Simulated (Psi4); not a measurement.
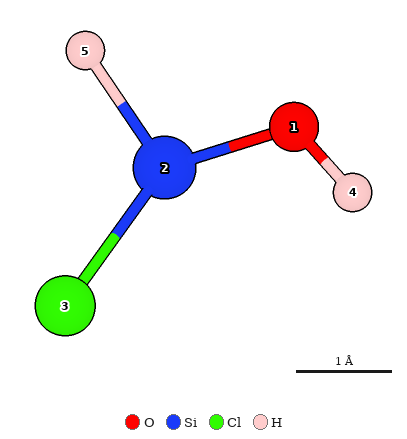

**Figure 1.** The structure as given in the input (ball-and-stick view, seen at a tilt; atoms are numbered from 1 in the order of the input).

**Property calculation, with input and output: SiH₂ClO**

- system: SiH₂ClO, multiplicity 2, SMILES O[SiH]Cl
- method: B3LYP/def2-TZVP, UKS (Psi4 1.11)

The geometry comes from this level: PBE0-D4/def2-TZVP.

Input file (calc.inp)
```
memory 1.6 GB

molecule {
  0 2
  O     -0.806100    -0.432000    -0.746500
  Si    -0.092300     0.479800     0.414000
  Cl     1.606600    -0.440800     1.143600
  H     -1.024100    -1.343200    -0.540000
  H      0.316000     1.736300    -0.271100
  units angstrom
  symmetry c1
}

set {
  basis def2-TZVP
  reference uks
  puream true
  scf_type cd
  dft_radial_points 99
  dft_spherical_points 590
  cholesky_tolerance 0.001
  maxiter 150
}

result, w = energy('b3lyp', return_wfn=True)
oeprop(w, 'DIPOLE', 'QUADRUPOLE', 'MULLIKEN_CHARGES', 'LOWDIN_CHARGES', title='B3LYP')
```

Machine: 1 thread of AMD EPYC (Zen 4), 16 GiB of memory available, shared host.

Command:
```bash
psi4 -n 1 calc.inp calc.out
```

Log
```
Psi4 1.11 release

   => Loading Basis Set <=

    Name: DEF2-TZVP
    Role: ORBITAL
    Keyword: BASIS

         ---------------------------------------------------------
                                   SCF
                              UKS Reference
                        1 Threads,   1525 MiB Core
         ---------------------------------------------------------

  ==> Geometry <==

    Molecular point group: c1
    Full point group: C1

    Geometry (in Angstrom), charge = 0, multiplicity = 2:

       Center              X                  Y                   Z               Mass
    ------------   -----------------  -----------------  -----------------  -----------------
         O           -1.300089042646    -0.326948714374    -1.225958125146    15.994914619570
         SI          -0.586289042646     0.584851285626    -0.065458125146    27.976926534650
         CL           1.112610957354    -0.335748714374     0.664141874854    34.968852682000
         H           -1.518089042646    -1.238148714374    -1.019458125146     1.007825032230
         H           -0.177989042646     1.841351285626    -0.750558125146     1.007825032230

  Running in c1 symmetry.

  Rotational constants: A =      0.75516  B =      0.13693  C =      0.11878 [cm^-1]
  Rotational constants: A =  22639.08095  B =   4105.17035  C =   3560.94720 [MHz]
  Nuclear repulsion =  141.009384922701543

  Charge       = 0
  Multiplicity = 2
  Electrons    = 41
  Nalpha       = 21
  Nbeta        = 20

  ==> Algorithm <==

  SCF Algorithm Type is CD.
  DIIS enabled.
  MOM disabled.
  Fractional occupation disabled.
  Guess Type is SAD.
  Energy threshold   = 1.00e-06
  Density threshold  = 1.00e-06
  Integral threshold = 1.00e-12

  ==> Primary Basis <==

  Basis Set: DEF2-TZVP
    Blend: DEF2-TZVP
    Number of shells: 45
    Number of basis functions: 117
    Number of Cartesian functions: 132
    Spherical Harmonics?: true
    Max angular momentum: 3

  ==> DFT Potential <==

   => LibXC <=

    Version 7.1.2

   => Composite Functional: B3LYP <=

    B3LYP Hyb-GGA Exchange-Correlation Functional

    Deriv               =              1
    GGA                 =           TRUE
    Meta                =          FALSE

    Exchange Hybrid     =           TRUE
    MP2 Hybrid          =          FALSE

   => Exchange Functionals <=

    0.0800   Slater exchange
    0.7200         Becke 88

   => Exact (HF) Exchange <=

    0.2000               HF

   => Correlation Functionals <=

    0.1900   Vosko, Wilk & Nusair (VWN5_RPA)
    0.8100   Lee, Yang & Parr

   => LibXC Density Thresholds  <==

    XC_HYB_GGA_XC_B3LYP:  1.00E-15

   => Molecular Quadrature <=

    Radial Scheme          =       TREUTLER
    Pruning Scheme         =           NONE
    Nuclear Scheme         =       TREUTLER

    Blocking Scheme        =         OCTREE
    BS radius alpha        =              1
    Pruning alpha          =              1
    Radial Points          =             99
    Spherical Points       =            590
    Total Points           =         278826
    Total Blocks           =           2076
    Max Points             =            256
    Max Functions          =            114
    Weights Tolerance      =       1.00E-15

  ==> Integral Setup <==

RuntimeError:
Fatal Error: Not enough memory for CD.

Printing out the relevant lines from the Psithon --> Python processed input file:
    core.set_global_option("SCF_TYPE", "cd")
    core.set_global_option("DFT_RADIAL_POINTS", 99)
    core.set_global_option("DFT_SPHERICAL_POINTS", 590)
    core.set_global_option("CHOLESKY_TOLERANCE", 0.001)
    core.set_global_option("MAXITER", 150)
--> result, w = energy('b3lyp', return_wfn=True)
    oeprop(w, 'DIPOLE', 'QUADRUPOLE', 'MULLIKEN_CHARGES', 'LOWDIN_CHARGES', title='B3LYP')

!----------------------------------------------------------------------------------!
!                                                                                  !
! Fatal Error: Not enough memory for CD.                                           !
!                                                                                  !
!----------------------------------------------------------------------------------!

    Psi4 run time: 0:00:03.00
```

Outcome

| quantity | value |
| --- | --- |
| outcome | refused by the program |

The program refused the input: “Fatal Error: Not enough memory for CD.”

The Psi4 run behind this (5 atoms in its input) lasted 3.9 s of wall time on one thread of AMD EPYC 9R14 (Zen 4). The machine was shared, so the time is rough.
